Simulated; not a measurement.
**1T-SbSeBr bilayer (AA) in a perpendicular field**

What dipole does a perpendicular field induce in the 1T-SbSeBr bilayer (AA), and does the gap follow? A positive field points along +c.

Method: plane-wave DFT, PBE-D3(BJ), built-in PAW, in the first sound run; inputs show where later runs differ.

### 1. Set-up

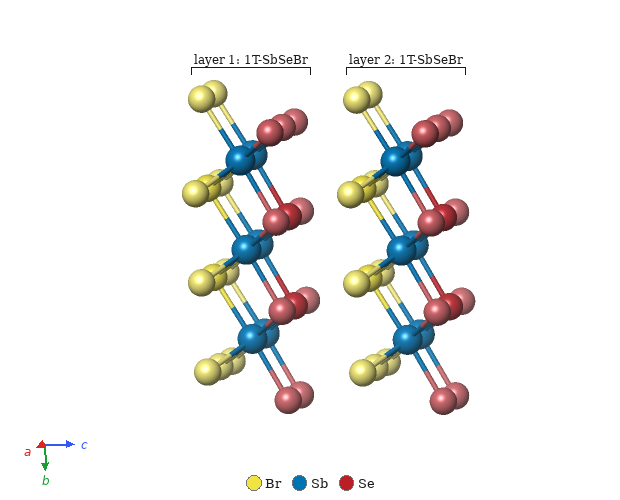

The cell as given, from the side, with the c axis across the page (bromine yellow, antimony blue, selenium red). 1×2×1 cells are drawn. Some periodic images of atoms are drawn too.

The cell holds 6 atoms: 2 Br, 2 Sb and 2 Se. Cell: a = 4.120 Å, b = 4.120 Å, c = 48.964 Å, α = 90.0°, β = 90.0°, γ = 120.0°. Regions: layer 1: 1T-SbSeBr, 3 atoms (1 Br, 1 Sb and 1 Se); layer 2: 1T-SbSeBr, 3 atoms (1 Br, 1 Sb and 1 Se). Vacuum lies along c.

### 2. Relaxing the slab

The starting cell is a guess, so the in-plane lattice and the atoms are relaxed first, with the slab cut off from its images along the normal.

Input file input.yaml:

```yaml
crystal:
  lattice:
    - [4.12, 0.0, 0.0]
    - [-2.06, 3.5680246636, 0.0]
    - [0.0, 0.0, 48.9638012682]
  atoms:
    - { symbol: Br, position: [0.6666666667, 0.3333333333, 0.4084650187] }
    - { symbol: Sb, position: [0.0, 0.0, 0.4393727366] }
    - { symbol: Se, position: [0.3333333333, 0.6666666667, 0.4678333798] }
    - { symbol: Br, position: [0.6666666667, 0.3333333333, 0.5321666202] }
    - { symbol: Sb, position: [0.0, 0.0, 0.5630743381] }
    - { symbol: Se, position: [0.3333333333, 0.6666666667, 0.5915349813] }
  periodic: [true, true, false]
kpoints:
  mp_grid: { grid: [12, 12, 1] }
hamiltonian:
  xc: pbe
  dispersion: d3bj
scf:
  occupations: { method: fermi_dirac, width: 0.05 }
  convergence: { dr2_threshold: 1.0e-09 }
relax:
  f_tol: 0.004
  max_steps: 90
  cell: {}
output:
  write_potential: true
  write_density: true
  volumetric_format: npy
```

Command:

```bash
dft run input.yaml --threads 4 --pin off --max-ram 6144MiB --backend cpu --events-out ev --progress --plain --runs-dir out
```

Numbers of over 12 decimals in the logs are rounded to 6 here.

Log:

```text
Warning: relax.cell: scf.convergence.dr2_threshold = 1e-9 eV is looser than the 1.66840106926e-10 eV advised for a relaxation that steers and ends on the stress (1e-10 eV for each atom of the cell: 6, times the square of relax.cell.stress_2d_tol = 0.05 N/m over 19.0 Å (the atoms' height at the walk's start and 5 Å past either face), 2.637e-2 GPa, over a crystal's default 0.05). What an SCF threshold leaves in a stress goes as its square root, and in the free energy as the threshold itself, and one threshold admits the most on a small cell: [figures from the program's tests cut] Set scf.convergence.dr2_threshold to 1.66840106926e-10 eV or tighter. [rest of the remark cut]
Engine: dft, x86_64-unknown-linux-gnu
Pseudopotentials: kind: paw
Pseudopotential: Br, paw, valence charge 7, recommended cutoff 420 eV (normal), Br.paw
Pseudopotential: Sb, paw, valence charge 15, recommended cutoff 420 eV (normal), Sb.paw
Pseudopotential: Se, paw, valence charge 16, recommended cutoff 420 eV (normal), Se.paw
Functional definition: PBE
  parameter kappa = 0.804
  parameter beta = 0.066725
  exchange = pbe_x(kappa = kappa, mu = beta*pi^2/3)
  correlation = pbe_c(beta = beta)
Crystal: 6 atoms, lattice volume = 719.781 Å³
Basis set: ecut = 420 eV, 13927 PW (Γ), exchange–correlation on 60×60×720 points (8 copies of the dense FFT grid, shifted against one another)
Bands: 46, of which v1, the nominal top of the filled ones, is band 38 counted from 1 (37 counted from 0)
Symmetry: 6 space group operations
Space group: P3m1 (ITA 156), of the structure as read, at distance tolerance 9.0e-5 Å
k-points: 19 of 144 (time reversal used)
Non-local potential: Br, projectors of the file, l = 0: 2, l = 1: 2, l = 2: 2
Non-local potential: Sb, projectors of the file, l = 0: 2, l = 1: 2, l = 2: 2, l = 3: 2
Non-local potential: Se, projectors of the file, l = 0: 2, l = 1: 2, l = 2: 3, l = 3: 1
PAW form: soft (Blöchl's): semilocal exchange-correlation on the pseudo side does not see the compensation charge
PAW one-centre angular grid: Br, 110 points (default); XC on 64 Gauss nodes
PAW one-centre angular grid: Sb, 590 points (default); XC on 64 Gauss nodes
PAW one-centre angular grid: Se, 590 points (default); XC on 64 Gauss nodes
Initial density: superposition of atomic densities (neutral atoms: chi_scale 0, normalization atom), corrected by the library's trained network
Initial wavefunctions: pseudopotential atomic-orbital guess
Functional: x = pbe(κ = 0.804, μ = 0.219515), c = pbe(β = 0.066725)
SCF iter   1: F=—  HF=-29477.040549 eV  |F-HF|=—  |Δ(HF+E_count)|=         —  Δρ=9.03e-4  dr2=1.25e-2  ethr=1.77e-3  ⟨swp⟩=19.1  Hψ=5813  notcnv=0  defer=1
preconditioner: auto → Resta (q_TF=auto, 1.876 Å⁻¹)  ε∞=1.7  [insulator: Δε(μ)=0.363 eV  Ē_g=9.601 eV  σ=0.050 eV  W_gap=0.93  n_scr=94 (ndim 8)  ℏωp=8.3 eV  f_vac=0.745  D(μ)=0.03/eV (n_scr^D=0)  ε∞_Penn≈1.7  vacuum switching on, ρ_ref=6.7e-3 e/Å³]
SCF iter   2: F=—  HF=-29477.041368 eV  |F-HF|=—  |Δ(HF+E_count)|=   8.19e-4  Δρ=6.87e-4  dr2=3.29e-2  ethr=1.64e-5  ⟨swp⟩=3.8  Hψ=2103  notcnv=0  defer=39
SCF iter   3: F=—  HF=-29477.039332 eV  |F-HF|=—  |Δ(HF+E_count)|=   2.04e-3  Δρ=4.44e-4  dr2=7.17e-3  ethr=1.64e-5  ⟨swp⟩=2.3  Hψ=1145  notcnv=0  defer=39
SCF iter   4: F=—  HF=-29477.039253 eV  |F-HF|=—  |Δ(HF+E_count)|=   7.82e-5  Δρ=1.75e-4  dr2=5.50e-4  ethr=9.44e-6  ⟨swp⟩=1.8  Hψ=1035  notcnv=0  defer=39
SCF iter   5: F=—  HF=-29477.039450 eV  |F-HF|=—  |Δ(HF+E_count)|=   1.97e-4  Δρ=8.68e-5  dr2=4.21e-4  ethr=7.24e-7  ⟨swp⟩=3.2  Hψ=1280  notcnv=0  defer=39
SCF iter   6: F=—  HF=-29477.039428 eV  |F-HF|=—  |Δ(HF+E_count)|=   2.22e-5  Δρ=3.10e-5  dr2=9.54e-6  ethr=5.53e-7  ⟨swp⟩=2.2  Hψ=976  notcnv=0  defer=39
SCF iter   7: F=—  HF=-29477.039429 eV  |F-HF|=—  |Δ(HF+E_count)|=   8.96e-7  Δρ=1.42e-5  dr2=1.34e-6  ethr=1.26e-8  ⟨swp⟩=3.0  Hψ=1479  notcnv=0  defer=39
SCF iter   8: F=—  HF=-29477.039459 eV  |F-HF|=—  |Δ(HF+E_count)|=   2.99e-5  Δρ=3.24e-6  dr2=8.44e-8  ethr=1.77e-9  ⟨swp⟩=3.0  Hψ=1584  notcnv=0  defer=39
SCF iter   9: F=—  HF=-29477.039459 eV  |F-HF|=—  |Δ(HF+E_count)|=   1.56e-7  Δρ=1.10e-6  dr2=7.23e-9  ethr=1.11e-10  ⟨swp⟩=2.8  Hψ=1513  notcnv=0  defer=39
SCF iter  10: F=-29477.039459 eV  HF=-29477.039459 eV  |F-HF|=5.74e-9  |Δ(HF+E_count)|=   5.87e-8  Δρ=3.20e-7  dr2=8.33e-10  ethr=1.32e-12  ⟨swp⟩=9.5  Hψ=6924  notcnv=0
SCF 1 converged in 10 iterations: F = -29477.039459 eV  dr2 = 8.33e-10
  greatest PAW one-centre occupation: 1.000 electrons in one spin orbital (limit 2), on the Se atom at site 2 (counted from 0), in its partial waves of l = 2
relax step   1: F+E_penalty+E_count = -29477.03945913 eV  Δ(F+E_penalty+E_count) = +0.000e0 eV  max|allowed force component| = 1.715e0 eV/Å  Δτ_max = 0.0000 Å  P = +4.618 N/m  Ω = 719.781 Å³  fix = [c, alpha, beta]  reactions: c +0.000 N/m  (10 SCF iters, accepted)
Crystal: 6 atoms, lattice volume = 724.744 Å³
Basis set: ecut = 420 eV, 13975 PW (Γ), exchange–correlation on 60×60×720 points (8 copies of the dense FFT grid, shifted against one another)
Initial density: handed on by an earlier stage of this run
Initial wavefunctions: those handed on with the density
iter 1 solved again at ethr=6.70e-4 eV; its pass at ethr=3.10e-3 eV (dr2=5.10e-1 eV) is discarded
SCF iter   1: F=—  HF=-29477.697929 eV  |F-HF|=—  |Δ(HF+E_count)|=         —  Δρ=2.95e-3  dr2=5.72e-1  ethr=6.70e-4  ⟨swp⟩=2.0  Hψ=4732  notcnv=0
eigensolver tolerance schedule calibrated: the retry pair's looser diagonalisation under-reported the residual by θ = 0.11 (0.16/decade); ethr = c·dr2/N_el runs at the constant in force after the calibration composes with the one it found (an armed cap, an earlier calibration), c = 3.7e-2
preconditioner: auto → Resta (q_TF=auto, 1.874 Å⁻¹)  ε∞=1.8  [insulator: Δε(μ)=0.782 eV  Ē_g=9.212 eV  σ=0.050 eV  W_gap=1.00  n_scr=94 (ndim 8)  ℏωp=8.3 eV  f_vac=0.739  D(μ)=0.00/eV (n_scr^D=0)  ε∞_Penn≈1.8  vacuum switching on, ρ_ref=6.2e-3 e/Å³]
SCF iter   2: F=—  HF=-29477.897774 eV  |F-HF|=—  |Δ(HF+E_count)|=   2.00e-1  Δρ=5.95e-3  dr2=3.69e0  ethr=2.77e-4  ⟨swp⟩=5.7  Hψ=2879  notcnv=0  defer=32  recentre
preconditioner: auto → LDOS  [metal: Δε(μ)=0.078 eV  Ē_g=8.986 eV  σ=0.050 eV  W_gap=0.34  n_scr=94 (ndim 8)  ℏωp=8.3 eV  f_vac=0.739  D(μ)=0.77/eV (n_scr^D=6)  β→1.0]
SCF iter   3: F=—  HF=-29477.651443 eV  |F-HF|=—  |Δ(HF+E_count)|=   2.46e-1  Δρ=1.70e-3  dr2=1.65e-1  ethr=2.77e-4  ⟨swp⟩=5.6  Hψ=1969  notcnv=0  defer=32
SCF iter   4: F=—  HF=-29477.636392 eV  |F-HF|=—  |Δ(HF+E_count)|=   1.51e-2  Δρ=4.41e-4  dr2=6.41e-3  ethr=7.99e-5  ⟨swp⟩=2.4  Hψ=1267  notcnv=0  defer=35
[...]
SCF 3 converged in 14 iterations: F = -29477.721897 eV  dr2 = 4.53e-11
relax step   3: F+E_penalty+E_count = -29477.72189675 eV  Δ(F+E_penalty+E_count) = -8.611e-2 eV  max|allowed force component| = 1.517e-1 eV/Å  Δτ_max = 0.1805 Å  P = -1.015 N/m  Ω = 698.682 Å³  energy of the carried Pulay correction = +6.704e-4 eV  fix = [c, alpha, beta]  reactions: c -0.000 N/m  (14 SCF iters, accepted)
[...]
relax step   4: F+E_penalty+E_count = -29477.73386136 eV  Δ(F+E_penalty+E_count) = -1.196e-2 eV  max|allowed force component| = 4.706e-2 eV/Å  Δτ_max = 0.0809 Å  P = -0.264 N/m  Ω = 685.689 Å³  energy of the carried Pulay correction = +1.093e-3 eV  fix = [c, alpha, beta]  reactions: c -0.000 N/m  (12 SCF iters, accepted)
[...]
relax step   5: F+E_penalty+E_count = -29477.73460955 eV  Δ(F+E_penalty+E_count) = -7.482e-4 eV  max|allowed force component| = 1.111e-2 eV/Å  Δτ_max = 0.0164 Å  P = +0.025 N/m  Ω = 683.870 Å³  energy of the carried Pulay correction = +1.153e-3 eV  fix = [c, alpha, beta]  reactions: c +0.000 N/m  (10 SCF iters, accepted)
[...]
relax step   6: F+E_penalty+E_count = -29477.73463398 eV  Δ(F+E_penalty+E_count) = -2.443e-5 eV  max|allowed force component| = 2.729e-4 eV/Å  Δτ_max = 0.0028 Å  P = -0.001 N/m  Ω = 683.853 Å³  energy of the carried Pulay correction = +1.154e-3 eV  fix = [c, alpha, beta]  reactions: c -0.000 N/m  (8 SCF iters, accepted)
Basis set: ecut = 420 eV, 13447 PW (Γ), exchange–correlation on 54×54×720 points (8 copies of the dense FFT grid, shifted against one another)
Initial wavefunctions: pseudopotential atomic-orbital guess (no wavefunctions were taken with the density)
iter 1 solved again at ethr=1.34e-6 eV; its pass at ethr=3.10e-3 eV (dr2=1.02e-3 eV) is discarded
SCF iter   1: F=—  HF=-29477.733450 eV  |F-HF|=—  |Δ(HF+E_count)|=         —  Δρ=1.90e-5  dr2=3.37e-7  ethr=1.34e-6  ⟨swp⟩=5.7  Hψ=8953  notcnv=0
eigensolver tolerance schedule: the retry pair's looser diagonalisation over-reported the residual by 3007.99 of it (diagonalisation noise at an unbounded share of the residual, at the tolerance the schedule requests for it); recorded, not acted on — ethr = c·dr2/N_el stays at c = 1.0e-1
preconditioner: auto → Resta (q_TF=auto, 1.892 Å⁻¹)  ε∞=1.9  [insulator: Δε(μ)=0.867 eV  Ē_g=9.113 eV  σ=0.050 eV  W_gap=1.00  n_scr=82 (ndim 8)  ℏωp=8.5 eV  f_vac=0.728  D(μ)=0.00/eV (n_scr^D=0)  ε∞_Penn≈1.9  vacuum switching on, ρ_ref=6.0e-3 e/Å³]
SCF iter   2: F=—  HF=-29477.733510 eV  |F-HF|=—  |Δ(HF+E_count)|=   6.02e-5  Δρ=1.00e-5  dr2=1.78e-7  ethr=4.44e-10  ⟨swp⟩=4.7  Hψ=2596  notcnv=0
SCF iter   3: F=—  HF=-29477.733510 eV  |F-HF|=—  |Δ(HF+E_count)|=   3.28e-7  Δρ=4.76e-6  dr2=5.35e-7  ethr=2.34e-10  ⟨swp⟩=3.3  Hψ=1698  notcnv=0  recentre
SCF iter   4: F=—  HF=-29477.733510 eV  |F-HF|=—  |Δ(HF+E_count)|=   1.18e-8  Δρ=2.49e-6  dr2=1.92e-7  ethr=2.34e-10  ⟨swp⟩=2.1  Hψ=1024  notcnv=0
SCF iter   5: F=—  HF=-29477.733510 eV  |F-HF|=—  |Δ(HF+E_count)|=   1.59e-9  Δρ=9.71e-7  dr2=2.68e-9  ethr=2.34e-10  ⟨swp⟩=1.5  Hψ=912  notcnv=0
SCF iter   6: F=—  HF=-29477.733510 eV  |F-HF|=—  |Δ(HF+E_count)|=   4.95e-9  Δρ=4.39e-7  dr2=1.01e-8  ethr=1.32e-12  ⟨swp⟩=17.4  Hψ=7101  notcnv=0
SCF iter   7: F=-29477.733510 eV  HF=-29477.733510 eV  |F-HF|=1.38e-10  |Δ(HF+E_count)|=  7.79e-10  Δρ=1.67e-7  dr2=3.00e-10  ethr=1.32e-12  ⟨swp⟩=8.0  Hψ=5089  notcnv=0
SCF 7 converged in 7 iterations: F = -29477.733510 eV  dr2 = 3.00e-10
relax step   7: F+E_penalty+E_count = -29477.73351041 eV  Δ(F+E_penalty+E_count) = +1.124e-3 eV  max|allowed force component| = 3.161e-4 eV/Å  Δτ_max = 0.0000 Å  P = -0.001 N/m  Ω = 683.853 Å³  fix = [c, alpha, beta]  reactions: c -0.000 N/m  stress off target by 1.23e-3 N/m on what of the cell is left free  SCF on the basis re-selected at this cell (its energy is not comparable with the rows above)  (7 SCF iters)
basis re-selected at this cell: Δ(F+E_penalty+E_count) = +1.124e-3 eV, ΔP = +0.000 N/m vs the last step (what re-selecting the basis moved, of the pressure what is left beyond the Pulay correction that the steps carried, after the strain that the cell walked since its last selection, with what the two solves' SCF thresholds leave and, on support functions, any second-order correction that the steps lacked; it is no measure of the basis error at this ecutwfc). The dense FFT grid was sized anew with the basis: this SCF ran on 27×27×360 points, the steps before it on 30×30×360, so part of this shift can come from that change (see relax.cell in the input reference). [rest of the remark cut]
WARN: The output density's exchange-correlation potential varies sharply where the density is thin. Do not read a vacuum level from v_tot or v_xc, or from such a field of the output density. On a cell that repeats whose density bears no net charge and no dipole along the vacuum's axis use v_es (v_loc + v_h of the components); under efield.dipole_correction with no amplitude use v_es + v_field, which holds any externa [...]
SCF converged after 7 iterations
Free energy (F): -29477.733510 eV
Harris-Foulkes:  -29477.733510 eV  (|F-HF|=1.38e-10)
Internal energy: -29477.733501 eV  (E = F + TS)
E sigma→0 (E₀):  -29477.733506 eV
Entropy (-TS):   -0.000009 eV (-0.001 meV/atom)
Fermi energy:    -5.141523 eV
--- Per-component energies (eV) ---
  E_band       = -2167.150354
  E_kinetic    = 912.932818
  E_local      = -319191.530351  (includes V_loc(G=0)·N_el)
  E_nonlocal   = -329.251283
  E_hartree    = 158799.901726
  E_xc         = -1012.482744
  E_vxc        = -593.191488  (∫ρ·V_xc dr)
  E_paw        = -17462.079706  (= ΣΔE_a)
  E_vpaw       = -565.908904  (= ΣTr[D̂ρ^β])
  E_aug_tail   = -0.001202  (compensation charges beyond the density's cutoff)
  E_ewald      = 148806.479642
  E_disp       = -1.702400  (pairwise vdW)
  E_smearing   = -0.000009  (= −TS)
  E_closure    = -0.000000  (closes the sum)
  Σ components = -29477.733510   (vs F -29477.733510, Δ=0.00e0)
--- Forces (eV/Å), atoms counted from 1 ---
  atom   1  Br    -0.00000000    -0.00000000    -0.00029444
  atom   2  Sb    -0.00000000    -0.00000000    -0.00004192
  atom   3  Se     0.00000000     0.00000000     0.00002874
  atom   4  Br    -0.00000000    -0.00000000    -0.00004341
  atom   5  Sb    -0.00000000    -0.00000000     0.00003726
  atom   6  Se     0.00000000     0.00000000     0.00031654
  max |Σ_I F_I| component: 2.77e-6 eV/Å
--- 2D stress c σ (N/m, compression-positive) ---
       -0.001233       0.000000      -0.000000
        0.000000      -0.001233      -0.000000
       -0.000000      -0.000000      -0.000000
  P = ½ c Tr σ = -0.0012 N/m
--- Band table (eV; the first three rows and the last of 19) ---
  k-point 0: bands = [... 34 lower, -6.8633, -6.8633, -6.7117, -5.8923, -4.7710, -4.3535, -3.7576, -3.7576, ... 4 higher]
  k-point 1: bands = [... 34 lower, -7.1246, -6.8547, -6.3451, -5.7079, -4.5314, -4.0617, -3.7365, -3.6439, ... 4 higher]
  k-point 2: bands = [... 34 lower, -7.2360, -6.8838, -6.1972, -5.6781, -4.2685, -3.7180, -3.3810, -3.3787, ... 4 higher]
  k-point 18: bands = [... 34 lower, -7.5294, -7.2996, -6.7137, -6.0733, -3.4050, -2.8980, -2.5900, -2.2249, ... 4 higher]
  the weakly bound empty levels are not read free of the cell's end (no_gap_told)
--- Relaxed structure (6 steps of the walk, 6 accepted, 1 SCFs on fresh bases) ---
  F+E_penalty+E_count = -29477.73351041 eV   max|allowed force component| = 3.161e-4 eV/Å   (the final SCF, on the basis selected at the relaxed cell)
  cell:  # Å, volume = 683.8529 Å³
    - [4.015859, 0, 0]
    - [-2.007930, 3.477836, 0]
    - [0, 0, 48.9638012682]
  atoms:
    - { symbol: Br, position: [0.666667, 0.333333, 0.399101] }
    - { symbol: Sb, position: [-2.574805088223113e-18, 0, 0.437909] }
    - { symbol: Se, position: [0.333333, 0.666667, 0.469556] }
    - { symbol: Br, position: [0.666667, 0.333333, 0.528897] }
    - { symbol: Sb, position: [8.115130240003744e-18, 0, 0.567687] }
    - { symbol: Se, position: [0.333333, 0.666667, 0.599297] }
```

Run time: 61 s. Hardware: 4 threads of Intel Xeon 6975P-C (Granite Rapids), shared host; peak memory 1.6 GiB; 3.9 min of CPU time.

Step by step:

| step | energy less that of the first step (eV) | largest force component (eV/Å) | volume (Å³) |
| --- | --- | --- | --- |
| 1 | 0.0000 | 1.7151 | 719.78 |
| 2 | -0.5963 | 0.3654 | 724.74 |
| 3 | -0.6824 | 0.1517 | 698.68 |
| 4 | -0.6944 | 0.0471 | 685.69 |
| 5 | -0.6952 | 0.0111 | 683.87 |
| 6 | -0.6952 | 0.0003 | 683.85 |
| 7* | -0.6941 | 0.0003 | 683.85 |

Relaxation steps marked * repeat the geometry before them on a plane-wave basis chosen anew for their cell, so energy and pressure can jump there.

The run keeps the 6 symmetry operations that it works with, so distortions that break them were not tested.

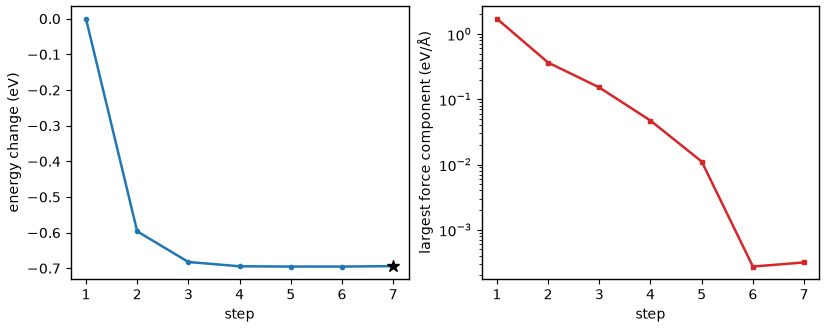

Energy and largest force along the relaxation. Stars mark steps on a basis chosen anew.

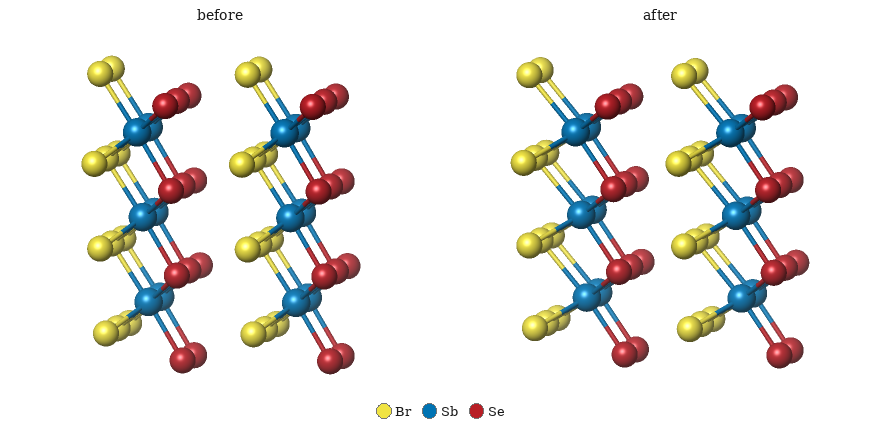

The structure before and after the relaxation, drawn at the same scale.

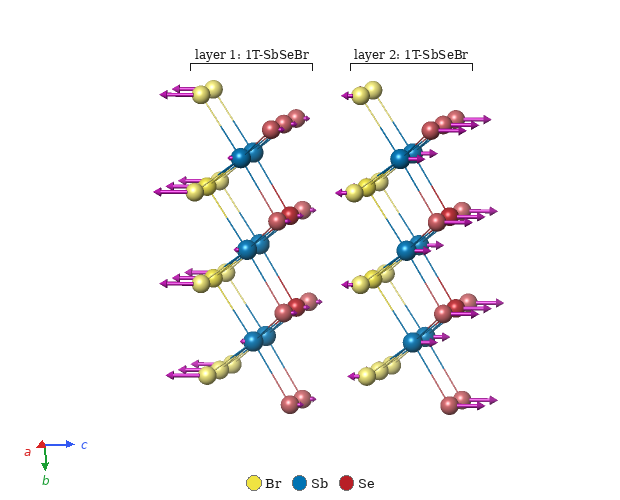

Displacements in the relaxation, exaggerated, measured against the changing cell; the longest in the cell stands for 0.46 Å. 1×2×1 cells are drawn. Some periodic images of atoms are drawn too.

| cell as run | before | after | change |
| --- | --- | --- | --- |
| a (Å) | 4.120 | 4.016 | -2.5 % |
| b (Å) | 4.120 | 4.016 | -2.5 % |

The atoms that moved most (Å, along periodic axes as changes of fractional coordinates times the final cell, across vacuum about the mean position):

| atom | dx | dy | dz | length |
| --- | --- | --- | --- | --- |
| Br1 | 0.000 | 0.000 | -0.459 | 0.459 |
| Se6 | 0.000 | 0.000 | 0.380 | 0.380 |
| Sb5 | 0.000 | 0.000 | 0.226 | 0.226 |
| Br4 | 0.000 | 0.000 | -0.160 | 0.160 |
| Se3 | 0.000 | 0.000 | 0.084 | 0.084 |
| Sb2 | 0.000 | 0.000 | -0.072 | 0.072 |

The relaxed structure:

```xyz
6
Lattice="4.0159 0.0000 0.0000 -2.0079 3.4778 0.0000 0.0000 0.0000 48.9638" Properties=species:S:1:pos:R:3
Br    2.0079    1.1593   19.5415
Sb    0.0000    0.0000   21.4417
Se    0.0000    2.3186   22.9913
Br    2.0079    1.1593   25.8968
Sb    0.0000    0.0000   27.7961
Se    0.0000    2.3186   29.3439
```

The lattice constant a goes from 4.120 to 4.016 Å.

(Continued in part 2 of 3.)

[Logs are printed without paths, hosts, clocks, repeated set-up lines and the standing remarks that a program may print on its own settings, such as how far it seeks lower states.]

[Hosts, paths, dates, database ids (printed as entryN), source tags and the programs' standing remarks are cut or masked in the printed files.]

[Maps of the electrostatic potential energy from the program leave out the sawtooth potential of an applied field or a dipole correction, so their vacuum need not be flat; planar profiles and work functions include it.]
